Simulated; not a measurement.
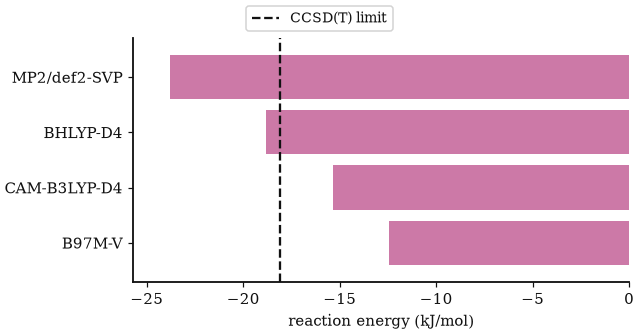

Electronic reaction energy of ZnClF ([F][Zn][Cl]) + HBr (Br) → ZnBrF ([F][Zn][Br]) + HCl (Cl) (SMILES in brackets) at several levels (functionals in def2-TZVPP unless a basis is named), isolated molecules at PBE0-D4 triple-zeta geometries, minima by their frequencies, no zero-point or thermal terms. The line is frozen-core CCSD(T) at the basis limit (MP2 extrapolated from triple and quadruple zeta, plus CCSD(T) less MP2 in a smaller set). Choice of cores on heavy atoms: Zn/Cu 3s3p. The distance of MP2/def2-SVP to the limit includes basis error.

### What range do the values span, the line included?

From −23.8 kJ/mol (MP2/def2-SVP) to −12.5 kJ/mol (B97M-V).

### Which level comes closest to the line (CCSD(T) limit), and which misses most?

Closest BHLYP-D4 (−18.8 kJ/mol), against −18.1 kJ/mol; farthest MP2/def2-SVP (−23.8 kJ/mol).

Note: no scalar relativity up to krypton; outer-core shells are correlated without core-valence functions, which makes the correlated values less sure.
